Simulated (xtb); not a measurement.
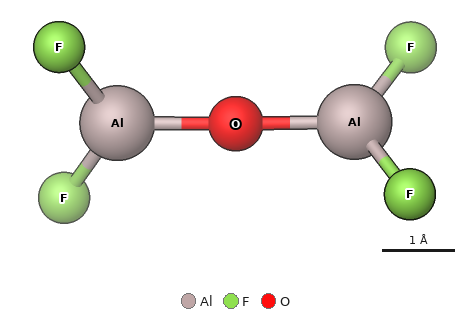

Figure 1. The structure as given in the input (ball-and-stick view, seen at a tilt). Sticks mark near contacts. Bond lengths as drawn: Al–F 1.63 to 1.64 Å and Al–O 1.66 Å.

Energy and gradient calculation of Al₂OF₄

The run: energy and gradient calculation of Al₂OF₄ ([(F)2Al]2O), multiplicity 3. Method and program: GFN2-xTB (xtb 6.7.1).

The geometry is that of the parent species in another charge or spin state. The geometry comes from this level: GFN2-xTB.

**Output**
```
* xtb version 6.7.1
   ID    Z sym.   atoms
    1   13 al     1, 5
    2    9 f      2, 3, 6, 7
    3    8 o      4

           -------------------------------------------------
          |                Calculation Setup                |
           -------------------------------------------------

          program call               : xtb coord --json --input xcontrol --grad --parallel 1
          coordinate file            : coord
          omp threads                :                     1

           -------------------------------------------------
          |                 G F N 2 - x T B                 |
           -------------------------------------------------

      * Hamiltonian:
        H0-scaling (s, p, d)           1.850000    2.230000    2.230000
        zeta-weighting                 0.500000
      * Dispersion:
        s8                             2.700000
        a1                             0.520000
        a2                             5.000000
        s9                             5.000000
      * Repulsion:
        kExp                           1.500000    1.000000
        rExp                           1.000000
      * Coulomb:
        alpha                          2.000000
        third order                    shell-resolved
        anisotropic                    true
        a3                             3.000000
        a5                             4.000000
        cn-shift                       1.200000
        cn-exp                         4.000000
        max-rad                        5.000000

          ...................................................
          :                      SETUP                      :
          :.................................................:
          :  # basis functions                  40          :
          :  # atomic orbitals                  38          :
          :  # shells                           16          :
          :  # electrons                        40          :
          :  max. iterations                   250          :
          :  Hamiltonian                  GFN2-xTB          :
          :  restarted?                      false          :
          :  GBSA solvation                  false          :
          :  PC potential                    false          :
          :  electronic temp.          300.0000000     K    :
          :  accuracy                    1.0000000          :
          :  -> integral cutoff          0.2500000E+02      :
          :  -> integral neglect         0.1000000E-07      :
          :  -> SCF convergence          0.1000000E-05 Eh   :
          :  -> wf. convergence          0.1000000E-03 e    :
          :  Broyden damping             0.4000000          :
          :  net charge                          0          :
          :  unpaired electrons                  2          :
          ...................................................

 iter      E             dE          RMSdq      gap      omega  full diag
   1    -25.4306903 -0.254307E+02  0.121E+01    0.28       0.0  T
   2    -25.3814432  0.492471E-01  0.681E+00    0.68       1.0  T
   3    -25.2414159  0.140027E+00  0.983E+00    0.77       1.0  T
   4    -25.1914368  0.499791E-01  0.116E+01    1.33       1.0  T
   5    -25.2994852 -0.108048E+00  0.655E+00    1.02       1.0  T
   6    -25.3172938 -0.178086E-01  0.778E+00    1.10       1.0  T
   7    -25.4027024 -0.854087E-01  0.269E+00    0.98       1.0  T
   8    -25.4316834 -0.289810E-01  0.224E+00    0.99       1.0  T
   9    -25.4812565 -0.495731E-01  0.820E-01    0.99       1.0  T
  10    -25.4813180 -0.614502E-04  0.756E-01    0.98       1.0  T
  11    -25.4788484  0.246960E-02  0.855E-01    0.97       1.0  T
  12    -25.4771576  0.169073E-02  0.799E-01    0.96       1.0  T
  13    -25.4761772  0.980391E-03  0.881E-01    0.95       1.0  T
  14    -25.4746249  0.155235E-02  0.937E-01    0.95       1.0  T
  15    -25.4749158 -0.290905E-03  0.917E-01    0.95       1.0  T
  16    -25.4834304 -0.851459E-02  0.147E-01    0.96       1.0  T
  17    -25.4833713  0.590974E-04  0.154E-01    0.96       1.0  T
  18    -25.4833652  0.605703E-05  0.157E-01    0.96       1.0  T
  19    -25.4834126 -0.473435E-04  0.123E-01    0.95       1.0  T
  20    -25.4833994  0.131188E-04  0.104E-01    0.95       1.0  T
  21    -25.4834196 -0.201198E-04  0.659E-02    0.95       1.0  T
  22    -25.4834452 -0.256058E-04  0.324E-02    0.95       1.2  T
  23    -25.4834536 -0.842489E-05  0.127E-02    0.95       3.0  T
  24    -25.4834540 -0.446988E-06  0.527E-03    0.95       7.2  T
  25    -25.4834542 -0.120894E-06  0.214E-03    0.95      17.7  T
  26    -25.4834542 -0.223923E-07  0.184E-03    0.95      20.5  T
  27    -25.4834542 -0.265499E-07  0.101E-03    0.95      37.4  T
  28    -25.4834542 -0.480167E-08  0.273E-04    0.95     138.5  T
  29    -25.4834542 -0.643332E-09  0.148E-04    0.95     254.8  T

   *** convergence criteria satisfied after 29 iterations ***

         #    Occupation            Energy/Eh            Energy/eV
      -------------------------------------------------------------
         1        2.0000           -0.8488188             -23.0975
       ...           ...                  ...                  ...
        15        2.0000           -0.5451193             -14.8335
        16        1.9976           -0.5398598             -14.6903
        17        1.9944           -0.5390242             -14.6676
        18        1.9936           -0.5389023             -14.6643
        19        1.6151           -0.5345571             -14.5460
        20        1.3994           -0.5337242             -14.5234
        21        1.0000           -0.3282716              -8.9327 (HOMO)
        22                         -0.2931959              -7.9783 (LUMO)
        23                         -0.1615561              -4.3962
        24                         -0.1598853              -4.3507
        25                         -0.0928893              -2.5276
        26                         -0.0561016              -1.5266
       ...                                ...                  ...
        38                          1.0651611              28.9845
      -------------------------------------------------------------
                  HL-Gap            0.0350757 Eh            0.9545 eV
             Fermi-level           -0.4224228 Eh          -11.4947 eV

 transition dipole moment (au) for excitation:          20          21
     X       Y       Z
   0.0315   0.0654  -0.2292  total (au/Debye):    0.240   0.611
 dE (eV)             :    5.591
 oscillator strength :  0.11196E-01

 SCC (total)                   0 d,  0 h,  0 min,  0.014 sec
 SCC setup                      ...        0 min,  0.000 sec (  0.573%)
 Dispersion                     ...        0 min,  0.000 sec (  0.201%)
 classical contributions        ...        0 min,  0.000 sec (  0.090%)
 integral evaluation            ...        0 min,  0.001 sec (  8.680%)
 iterations                     ...        0 min,  0.009 sec ( 63.292%)
 molecular gradient             ...        0 min,  0.002 sec ( 14.876%)
 printout                       ...        0 min,  0.002 sec ( 12.187%)

         :::::::::::::::::::::::::::::::::::::::::::::::::::::
         ::                     SUMMARY                     ::
         :::::::::::::::::::::::::::::::::::::::::::::::::::::
         :: total energy             -25.393786624129 Eh    ::
         :: gradient norm              0.052850121596 Eh/a0 ::
         :: HOMO-LUMO gap              0.954457580769 eV    ::
         ::.................................................::
         :: SCC energy               -25.483451989238 Eh    ::
         :: -> isotropic ES            0.098715854957 Eh    ::
         :: -> anisotropic ES         -0.000785563725 Eh    ::
         :: -> anisotropic XC         -0.001460339560 Eh    ::
         :: -> dispersion             -0.003502861359 Eh    ::
         :: repulsion energy           0.089665365109 Eh    ::
         :: add. restraining           0.000000000000 Eh    ::
         :: total charge               0.000000000003 e     ::
         :::::::::::::::::::::::::::::::::::::::::::::::::::::

           -------------------------------------------------
          |                Property Printout                |
           -------------------------------------------------

    * Orbital Energies and Occupations

         #    Occupation            Energy/Eh            Energy/eV
      -------------------------------------------------------------
         1        2.0000           -0.8488188             -23.0975
       ...           ...                  ...                  ...
         9        2.0000           -0.5564233             -15.1410
        10        2.0000           -0.5525840             -15.0366
        11        2.0000           -0.5496884             -14.9578
        12        2.0000           -0.5492003             -14.9445
        13        2.0000           -0.5490394             -14.9401
        14        2.0000           -0.5451779             -14.8350
        15        2.0000           -0.5451193             -14.8335
        16        1.9976           -0.5398598             -14.6903
        17        1.9944           -0.5390242             -14.6676
        18        1.9936           -0.5389023             -14.6643
        19        1.6151           -0.5345571             -14.5460
        20        1.3994           -0.5337242             -14.5234
        21        1.0000           -0.3282716              -8.9327 (HOMO)
        22                         -0.2931959              -7.9783 (LUMO)
        23                         -0.1615561              -4.3962
        24                         -0.1598853              -4.3507
        25                         -0.0928893              -2.5276
        26                         -0.0561016              -1.5266
        27                         -0.0306389              -0.8337
        28                         -0.0238181              -0.6481
        29                         -0.0221094              -0.6016
        30                         -0.0051626              -0.1405
        31                          0.0002447               0.0067
        32                          0.0020344               0.0554
       ...                                ...                  ...
        38                          1.0651611              28.9845
      -------------------------------------------------------------
                  HL-Gap            0.0350757 Eh            0.9545 eV
             Fermi-level           -0.4224228 Eh          -11.4947 eV

     #   Z          covCN         q      C6AA      α(0)
     1  13 al       2.210     0.512   122.769    24.857
     2   9 f        0.672    -0.179    11.044     3.923
     3   9 f        0.672    -0.180    11.049     3.924
     4   8 o        1.470    -0.305    19.251     5.915
     5  13 al       2.209     0.511   122.783    24.858
     6   9 f        0.672    -0.180    11.048     3.924
     7   9 f        0.672    -0.179    11.042     3.923

 Mol. C6AA /au·bohr⁶  :       1462.035768
 Mol. C8AA /au·bohr⁸  :      79916.425534
 Mol. α(0) /au        :         71.323218

Wiberg/Mayer (AO) data.
largest (>0.10) Wiberg bond orders for each atom

 ---------------------------------------------------------------------------
     #   Z sym  total        # sym  WBO       # sym  WBO       # sym  WBO
 ---------------------------------------------------------------------------
     1  13 al   3.607 --     3 f    1.085     2 f    1.084     4 o    1.057
                             5 al   0.325
     2   9 f    1.226 --     1 al   1.084
     3   9 f    1.222 --     1 al   1.085
     4   8 o    2.319 --     1 al   1.057     5 al   1.057
     5  13 al   3.604 --     6 f    1.084     7 f    1.083     4 o    1.057
                             1 al   0.325
     6   9 f    1.223 --     5 al   1.084
     7   9 f    1.227 --     5 al   1.083
 ---------------------------------------------------------------------------

Topologies differ in total number of bonds
Writing topology from bond orders to xtbtopo.mol

molecular dipole:
                 x           y           z       tot (Debye)
 q only:        0.001       0.006      -0.003
   full:        0.002       0.007      -0.003       0.022
molecular quadrupole (traceless):
                xx          xy          yy          xz          yz          zz
 q only:       -1.543      -1.548       0.739      -0.921      -0.364       0.805
  q+dip:       -2.371      -2.368       1.032      -1.401      -0.608       1.339
   full:       -1.210      -1.218       0.694      -0.734      -0.225       0.515

           -------------------------------------------------
          | TOTAL ENERGY              -25.393786624129 Eh   |
          | GRADIENT NORM               0.052850121596 Eh/α |
          | HOMO-LUMO GAP               0.954457580769 eV   |
           -------------------------------------------------

------------------------------------------------------------------------
------------------------------------------------------------------------
 total:
 *  cpu-time:     0 d,  0 h,  0 min,  0.024 sec
 * ratio c/w:     1.000 speedup
 SCF:
 *  cpu-time:     0 d,  0 h,  0 min,  0.014 sec
 * ratio c/w:     1.000 speedup
```

**Standard error**
```
normal termination of xtb
```

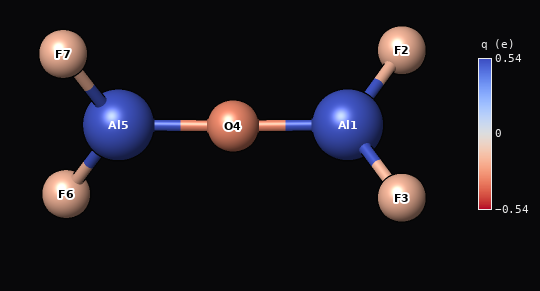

Figure 2. Mulliken charges, as the colour of each atom (ball-and-stick view, seen on its broad side; atoms are numbered from 1 in the order of the input). By element: Al +0.51, F −0.18 and O −0.30 e.

This output came from the following input.

**Input (coord)**
```
$coord
     -2.687266138263     -1.391821085309     -0.851340516405  al
     -3.249100612375     -4.212520785232      0.276070089547  f
     -4.646401903446      0.062833393644     -2.743731154867  f
     -0.008182514120      0.039306303392     -0.030953713921  o
      2.687322830047      1.408677442341      0.838490378758  al
      5.173106368902      1.077200582820     -0.966538220962  f
      2.730521969256      3.016324148344      3.477984240590  f
$end
```

**File xcontrol**
```
$chrg 0
$spin 2
$end
```

Launch command:
```bash
xtb coord --json --input xcontrol --grad --parallel 1 > out.txt
```

**Summary**

```tsv
quantity	value
outcome	converged
electrons treated	40
total energy	−25.393787 hartree
dispersion energy	−0.003503 hartree
basis functions	40
largest force	1.372 eV/Å
dipole moment	0.02 D
hardware	1 thread of Intel Xeon (Sapphire Rapids), 288 GiB of memory available, shared host
peak memory	0.068 GiB
```
